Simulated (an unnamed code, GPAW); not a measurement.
# The basis that the transmission of O2 in line between two Os chains needs

How well does O2 in line between two Os chains conduct at low bias, and how far do basis and functional move the answer?

Main program and level: GPAW 26.7.0 and the unnamed code; unnamed-code plane waves; Landauer transmission by layers, zero bias, in the first sound run; inputs show where later runs differ.

### Step 1. Starting point

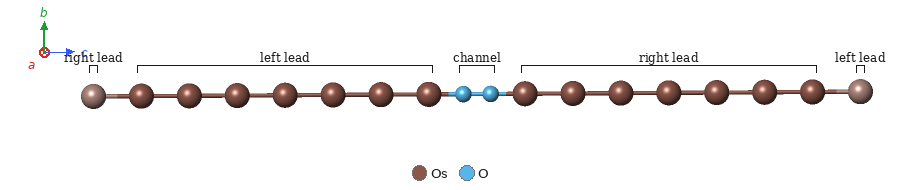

Start, viewed from the side, with the c axis across the page; osmium brown, oxygen blue. Some periodic images of atoms are drawn too.

The cell holds 16 atoms: 14 Os and 2 O. Its edges and angles: a = 9.000 Å, b = 9.000 Å, c = 34.217 Å, α = 90.0°, β = 90.0°, γ = 90.0°. Regions: left lead, 7 atoms (7 Os); channel, 2 atoms (2 O); right lead, 7 atoms (7 Os). Vacuum lies along a and b. The structure is stacked along c, and the current runs across the ab planes.

### Step 2. Plane-wave reference (PBE)

Plane waves give the reference curve, free of the bias of atom-centred orbitals.

The input, input.yaml:

```yaml
crystal:
  lattice:
    - [9.0, 0.0, 0.0]
    - [0.0, 9.0, 0.0]
    - [0.0, 0.0, 34.2168]
  atoms:
    - { symbol: Os, position: [0.5, 0.5, 0.0333169671] }
    - { symbol: Os, position: [0.5, 0.5, 0.0999509013] }
    - { symbol: Os, position: [0.5, 0.5, 0.1665848355] }
    - { symbol: Os, position: [0.5, 0.5, 0.2332187697] }
    - { symbol: Os, position: [0.5, 0.5, 0.2998527039] }
    - { symbol: Os, position: [0.5, 0.5, 0.3664866381] }
    - { symbol: Os, position: [0.5, 0.5, 0.4331205724] }
    - { symbol: O, position: [0.5, 0.5, 0.4810034837] }
    - { symbol: O, position: [0.5, 0.5, 0.5189965163] }
    - { symbol: Os, position: [0.5, 0.5, 0.5668794276] }
    - { symbol: Os, position: [0.5, 0.5, 0.6335133619] }
    - { symbol: Os, position: [0.5, 0.5, 0.7001472961] }
    - { symbol: Os, position: [0.5, 0.5, 0.7667812303] }
    - { symbol: Os, position: [0.5, 0.5, 0.8334151645] }
    - { symbol: Os, position: [0.5, 0.5, 0.9000490987] }
    - { symbol: Os, position: [0.5, 0.5, 0.9666830329] }
kpoints:
  mp_grid: { grid: [1, 1, 3] }
hamiltonian:
  xc: pbe
scf:
  occupations: { method: fermi_dirac, width: 0.1 }
output:
  transmission:
    leads: [[0, 1]]
    e_range: [-2, 2]
    de: 0.05
    kmesh: [1, 1]
    reduced_basis: true
  write_potential: true
  write_density: true
  volumetric_format: npy
```

On the command line:

```bash
$ dft run input.yaml --threads 2 --pin off --max-ram 4096MiB --backend cpu --events-out ev --progress --plain --runs-dir out
```

Numbers of over 12 decimals in the logs are rounded to 6 here.

The program printed:

```text
Engine: dft, x86_64-unknown-linux-gnu
Pseudopotentials: kind: paw
Pseudopotential: Os, paw, valence charge 16, recommended cutoff 420 eV (normal), Os.paw
Pseudopotential: O, paw, valence charge 6, recommended cutoff 420 eV (normal), O.paw
Functional definition: PBE
  parameter kappa = 0.804
  parameter beta = 0.066725
  exchange = pbe_x(kappa = kappa, mu = beta*pi^2/3)
  correlation = pbe_c(beta = beta)
Crystal: 16 atoms, lattice volume = 2771.561 Å³
Basis set: ecut = 420 eV, 54095 PW (Γ)
Bands: 142, of which v1, the nominal top of the filled ones, is band 118 counted from 1 (117 counted from 0)
Symmetry: 16 space group operations
Space group: P4/mmm (ITA 123), of the structure as read, at distance tolerance 1.4e-4 Å
k-points: 2 of 3
Non-local potential: Os, projectors of the file, l = 0: 3, l = 1: 2, l = 2: 2, l = 3: 1
Non-local potential: O, projectors of the file, l = 0: 2, l = 1: 2, l = 2: 1
PAW form: soft (Blöchl's): semilocal exchange-correlation on the pseudo side does not see the compensation charge
PAW one-centre angular grid: Os, 590 points (default); XC on 64 Gauss nodes
PAW one-centre angular grid: O, 110 points (default); XC on 64 Gauss nodes
Initial density: superposition of atomic densities (neutral atoms: chi_scale 0, normalization atom), corrected by the library's trained network
Initial wavefunctions: pseudopotential atomic-orbital guess
Functional: x = pbe(κ = 0.804, μ = 0.219515), c = pbe(β = 0.066725)
SCF iter   1: F=—  HF=-160442.581671 eV  |F-HF|=—  |Δ(HF+E_count)|=         —  Δρ=1.18e-2  dr2=1.23e1  ethr=1.77e-3  ⟨swp⟩=7.5  Hψ=1059  notcnv=0
preconditioner: auto → LDOS  [metal: Δε(μ)=0.096 eV  Ē_g=3.458 eV  σ=0.100 eV  W_gap=0.24  n_scr=286 (ndim 8)  ℏωp=7.7 eV  f_vac=0.762  D(μ)=35.08/eV (n_scr^D=156)  β→1.0]
SCF iter   2: F=—  HF=-160442.510425 eV  |F-HF|=—  |Δ(HF+E_count)|=   7.12e-2  Δρ=6.93e-3  dr2=3.09e0  ethr=1.77e-3  ⟨swp⟩=3.0  Hψ=490  notcnv=0
SCF iter   3: F=—  HF=-160442.277426 eV  |F-HF|=—  |Δ(HF+E_count)|=   2.33e-1  Δρ=2.11e-3  dr2=2.16e-1  ethr=1.31e-3  ⟨swp⟩=2.0  Hψ=421  notcnv=0
SCF iter   4: F=—  HF=-160442.256664 eV  |F-HF|=—  |Δ(HF+E_count)|=   2.08e-2  Δρ=6.14e-4  dr2=2.66e-2  ethr=9.15e-5  ⟨swp⟩=2.0  Hψ=391  notcnv=0
SCF iter   5: F=—  HF=-160442.257069 eV  |F-HF|=—  |Δ(HF+E_count)|=   4.05e-4  Δρ=1.89e-4  dr2=2.04e-3  ethr=1.13e-5  ⟨swp⟩=1.0  Hψ=284  notcnv=0
SCF iter   6: F=—  HF=-160442.257515 eV  |F-HF|=—  |Δ(HF+E_count)|=   4.47e-4  Δρ=6.05e-5  dr2=1.38e-4  ethr=8.63e-7  ⟨swp⟩=2.0  Hψ=397  notcnv=0
SCF iter   7: F=—  HF=-160442.257557 eV  |F-HF|=—  |Δ(HF+E_count)|=   4.20e-5  Δρ=2.10e-5  dr2=3.10e-5  ethr=5.86e-8  ⟨swp⟩=1.5  Hψ=285  notcnv=0
SCF iter   8: F=—  HF=-160442.258511 eV  |F-HF|=—  |Δ(HF+E_count)|=   9.54e-4  Δρ=5.81e-6  dr2=3.52e-6  ethr=1.32e-8  ⟨swp⟩=2.0  Hψ=345  notcnv=0
SCF iter   9: F=—  HF=-160442.258511 eV  |F-HF|=—  |Δ(HF+E_count)|=   3.57e-7  Δρ=2.20e-6  dr2=3.14e-7  ethr=1.49e-9  ⟨swp⟩=2.0  Hψ=405  notcnv=0
SCF iter  10: F=-160442.258511 eV  HF=-160442.258511 eV  |F-HF|=8.85e-9  |Δ(HF+E_count)|=  5.82e-10  Δρ=5.72e-7  dr2=1.79e-8  ethr=4.24e-11  ⟨swp⟩=7.0  Hψ=630  notcnv=0
SCF 1 converged in 10 iterations: F = -160442.258511 eV  dr2 = 1.79e-8
  greatest PAW one-centre occupation: 1.000 electrons in one spin orbital (limit 2), on the Os atom at site 12 (counted from 0), in its partial waves of l = 0
transmission: 6 of 59 steps passed
transmission: 12 of 59 steps passed
[...]
transmission: 59 of 59 steps passed
WARN: The input density's exchange-correlation potential varies sharply where the density is thin. Do not read a vacuum level from v_tot or v_xc, or from such a field of the output density. On a cell that repeats whose density bears no net charge and no dipole along the vacuum's axis use v_es (v_loc + v_h of the components); under efield.dipole_correction with no amplitude use v_es + v_field, which holds any external [...]
SCF converged after 10 iterations
the last check of whether an eigenvalue changes by more than its tolerance under the output density was not made (no_room)
Free energy (F): -160442.258511 eV
Harris-Foulkes:  -160442.258511 eV  (|F-HF|=8.85e-9)
Internal energy: -160440.958151 eV  (E = F + TS)
E sigma→0 (E₀):  -160441.608331 eV
Entropy (-TS):   -1.300361 eV (-81.273 meV/atom)
Fermi energy:    -3.078242 eV
--- Per-component energies (eV) ---
  E_band       = -7294.318023
  E_kinetic    = 8203.468245
  E_local      = -67157.589456  (includes V_loc(G=0)·N_el)
  E_nonlocal   = 98.308615
  E_hartree    = 29324.016081
  E_xc         = -3815.036023
  E_vxc        = -4071.661417  (∫ρ·V_xc dr)
  E_paw        = -126488.926392  (= ΣΔE_a)
  E_vpaw       = -3014.864198  (= ΣTr[D̂ρ^β])
  E_aug_tail   = 0.003871  (compensation charges beyond the density's cutoff)
  E_ewald      = -605.203092
  E_smearing   = -1.300361  (= −TS)
  E_closure    = -0.000000  (closes the sum)
  Σ components = -160442.258511   (vs F -160442.258511, Δ=0.00e0)
--- Band table (eV) ---
  k-point 0: bands = [... 114 lower, -3.3345, -3.3340, -3.1602, -3.1598, -3.0174, -3.0058, -3.0055, -2.8646, ... 20 higher]
  k-point 1: bands = [... 114 lower, -3.2924, -3.1643, -3.1639, -3.0375, -3.0025, -3.0022, -3.0002, -2.8667, ... 20 higher]
--- Transmission ---
  basis      : 717 plane waves across, 59 finite elements along
  points     : 1, standing for a mesh of 1 x 1
  energies   : 81 from -2.000000 to 2.000000 eV about the Fermi level, 0.050000 eV apart; the leads are filled to 0.000000 eV, and channels, transmission and decay are at 0.000000 eV
  crystal 0  : Os1, at the sites [0, 1], period 2.2800 Å, over 31.92 Å; its Hamiltonian steps by up to 11.2 meV
    offset         : up to 0.0000 Å between an atom of the period and one for which it stands
    channels       : 6.000000e0 a spin
    conductance    : none, the energies end too early or step too widely for 300 K: set another output.transmission.e_range or a lower de, or, where they end at an eighth of basis.ecutwfc, a higher one
  junction   : crystal 0 to crystal 0, 0.70 to 32.63 Å
    transmission   : 1.689455e0 a spin
    conductance    : none, the energies end too early or step too widely for 300 K: set another output.transmission.e_range or a lower de, or, where they end at an eighth of basis.ecutwfc, a higher one
```

The job ended after 20 min (2 threads of Intel Xeon 6975P-C (Granite Rapids), shared host; peak memory 3.6 GiB).

This run has no spin polarisation, although Os can carry a moment.

Numbers from this step:

| Quantity | Value |
| --- | --- |
| free energy | -160442.2585 eV |
| smearing term TS | 1.300 eV |
| symmetry operations | 16 |
| lead level | 0 eV from the Fermi level |
| transmission at the Fermi level (one spin) | 1.689 |
| open channels of the lead at the Fermi level (one spin) | 6 |
| step of the potential along the lead | 11.2 meV |
| offset of the lead | 0 Å |

One spin. The transmission, zone mean by energy, zero at the Fermi level:

```tsv
energy (eV)	transmission, zone mean
-2.000	1.19
-1.800	1.26
-1.600	1.37
-1.400	1.46
-1.200	1.51
-1.000	1.51
-0.800	1.51
-0.600	1.54
-0.400	1.60
-0.200	1.66
0.000	1.69
0.050	1.69
0.200	1.68
0.400	1.64
0.600	1.58
0.800	1.51
1.000	1.46
1.200	1.41
1.400	1.34
1.600	1.37
1.800	1.36
2.000	1.29
```

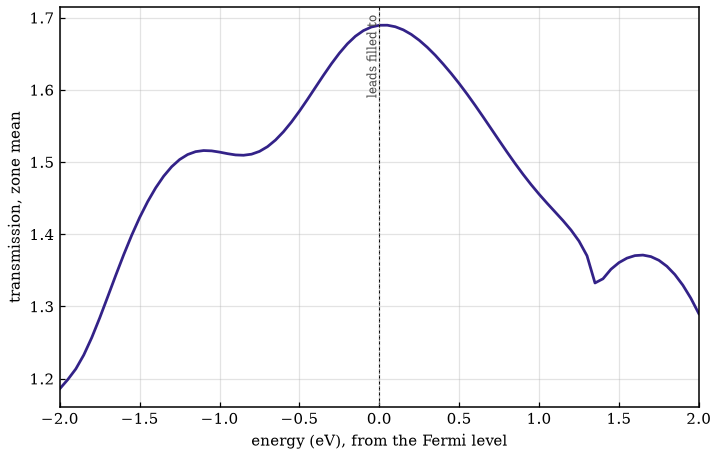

Transmission, zone mean, plotted against energy.

One spin. Open channels, zone mean against energy, zero at the Fermi level:

```tsv
energy (eV)	open channels, zone mean
-2.000	4
-1.500	4
-1.000	6
-0.500	6
0.000	6
0.500	4
1.000	4
1.500	3
2.000	3
```

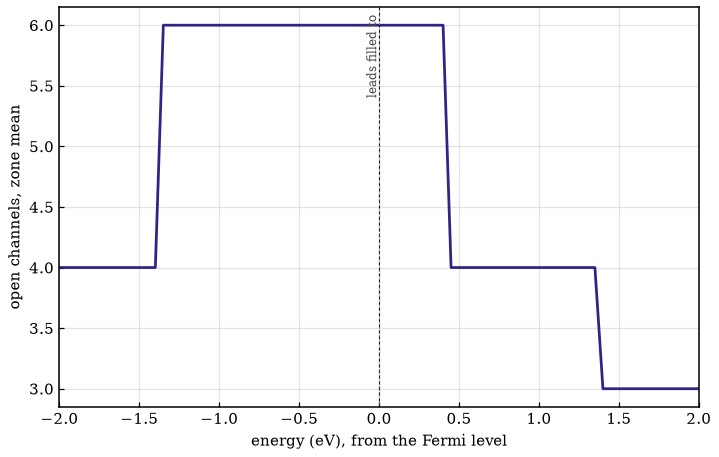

Open channels, zone mean, plotted against energy.

Crystal 0, spin -, k parallel (0, 0); distinct values, listed up to 1.5 1/Å. The Im kz of the slowest decaying states by energy, zero at the Fermi level:

```tsv
energy (eV)	decay 1 (Å⁻¹)	decay 2 (Å⁻¹)	decay 3 (Å⁻¹)	decay 4 (Å⁻¹)
-2.000	0.543	0.543	1.27	1.35
-1.500	0.244	0.245	1.22	1.30
-1.000	1.16	1.25	1.36	1.49
-0.500	1.11	1.19	1.32	1.44
0.000	1.05	1.14	1.26	1.40
0.500	0.170	0.170	0.981	1.08
1.000	0.422	0.422	0.912	1.01
1.500	0.132	0.545	0.545	0.837
2.000	0.264	0.628	0.628	0.757
```

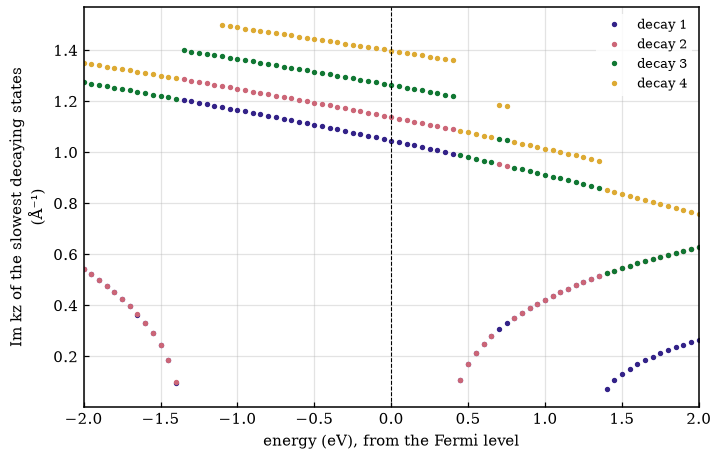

Im kz of the slowest decaying states, plotted against energy.

Crystal 0, spin -, k parallel (0, 0). The Re kz of states that move upwards by energy, zero at the Fermi level:

```tsv
energy (eV)	channel 1 = channel 2 (Å⁻¹)	channel 3 (Å⁻¹)	channel 4 (Å⁻¹)	channel 5 (Å⁻¹)	channel 6 (Å⁻¹)
-2.0000	-0.738	0.258	0.645	-	-
-1.7500	-0.699	0.386	0.664	-	-
-1.5000	-0.660	0.482	0.684	-	-
-1.2500	-0.623	0.260	0.261	0.564	0.703
-1.0000	-0.587	0.452	0.453	0.636	0.722
-0.7500	-0.552	0.595	0.595	0.701	0.743
-0.5000	-0.517	0.721	0.721	0.748	0.779
-0.2500	-0.483	0.771	0.835	0.843	0.843
0.0000	-0.448	0.790	0.895	0.972	0.972
0.2500	-0.414	0.808	0.955	1.13	1.13
0.5000	-0.380	0.826	1.02	-	-
0.7500	-0.345	0.844	1.08	-	-
1.0000	-0.310	0.862	1.16	-	-
1.2500	-0.274	0.880	1.26	-	-
1.5000	-0.237	0.898	-	-	-
1.7500	-0.198	0.916	-	-	-
2.0000	-0.156	0.935	-	-	-
```

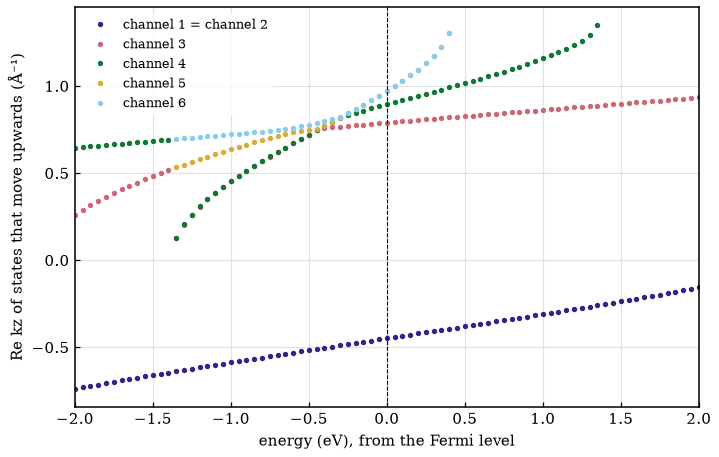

Re kz of states that move upwards, plotted against energy.

The electrostatic potential energy of an electron (with the applied field's), less the Fermi level, planar mean oscillates, so the rows of the table below give means over windows of 2.28 Å about each position, cut where the curve ends. Its first 14 maxima inside the range that stand out by 2 % of the span (Å: eV): 2.3: 4.87, 4.6: 4.86, 6.8: 4.89, 9.1: 4.87, 11.4: 4.81, 13.7: 4.92, 15.8: 4.50, 17.1: 4.62, 18.4: 4.50, 20.5: 4.92, 22.8: 4.81, 25.1: 4.87, 27.4: 4.89, 29.7: 4.86. Its first 14 minima: 1.1: 3.19, 3.4: 3.17, 5.7: 3.18, 8.0: 3.20, 10.3: 3.15, 12.5: 3.15, 14.8: 3.21, 16.5: 4.17, 17.7: 4.17, 19.4: 3.21, 21.7: 3.15, 24.0: 3.15, 26.2: 3.20, 28.5: 3.18.

Table of electrostatic potential energy of an electron (with the applied field's), less the Fermi level, planar mean by z; means over each step:

```tsv
z (Å)	electrostatic potential energy of an electron (with the applied field's), less the Fermi level, planar mean (eV)
1.14	4.01
3.42	3.99
5.70	4.00
7.98	4.01
10.26	3.97
12.54	3.98
14.82	3.94
17.10	4.33
19.38	3.93
21.66	3.98
23.94	3.97
26.22	4.01
28.50	4.00
30.78	3.99
33.06	3.96
```

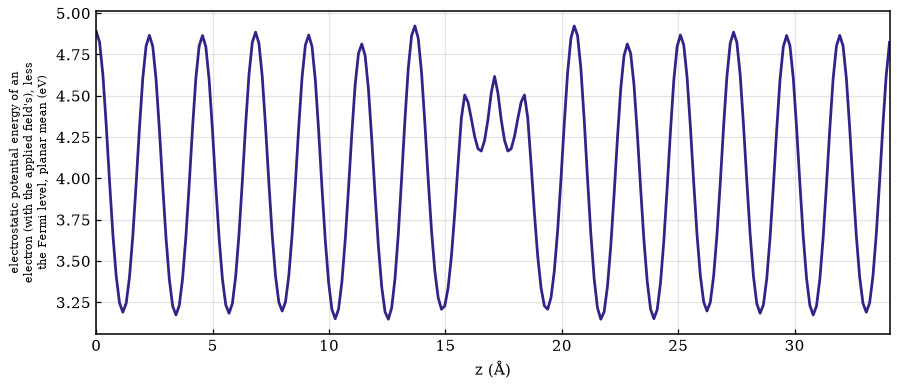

Electrostatic potential energy of an electron (with the applied field's), less the Fermi level, planar mean, plotted against z.

The valence density, planar mean oscillates, so the rows of the table below give means over windows of 2.28 Å about each position, cut where the curve ends. Its first 14 maxima inside the range that stand out by 2 % of the span (Å: e/Å³): 1.1: 0.162, 3.4: 0.161, 5.7: 0.162, 8.0: 0.162, 10.3: 0.161, 12.5: 0.161, 14.8: 0.167, 16.4: 0.0884, 17.8: 0.0884, 19.4: 0.167, 21.7: 0.161, 24.0: 0.161, 26.2: 0.162, 28.5: 0.162. Its first 14 minima: 2.3: 0.0300, 4.6: 0.0301, 6.8: 0.0302, 9.1: 0.0303, 11.4: 0.0296, 13.7: 0.0310, 15.7: 0.0359, 17.1: 0.0312, 18.5: 0.0359, 20.5: 0.0310, 22.8: 0.0296, 25.1: 0.0303, 27.4: 0.0302, 29.7: 0.0301.

Valence density, planar mean against z; means over each step:

```tsv
z (Å)	valence density, planar mean (e/Å³)
1.14	0.0866
3.42	0.0867
5.70	0.0866
7.98	0.0867
10.26	0.0867
12.54	0.0866
14.82	0.0877
17.10	0.0625
19.38	0.0878
21.66	0.0866
23.94	0.0867
26.22	0.0867
28.50	0.0866
30.78	0.0867
33.06	0.0899
```

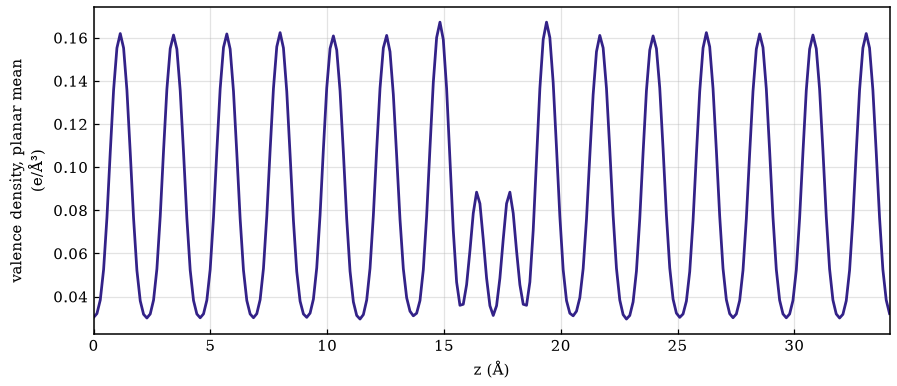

Valence density, planar mean, plotted against z.

T at the Fermi level is 1.69 of 6 open channels a spin, without spin-orbit coupling, which is large for these atoms.

(Continued in part 2 of 3.)

[Logs are printed without paths, hosts, clocks, repeated set-up lines and the standing remarks that a program may print on its own settings, such as how far it seeks lower states.]

[Hosts, paths, dates, database ids (printed as entryN), source tags and the programs' standing remarks are cut or masked in the printed files.]
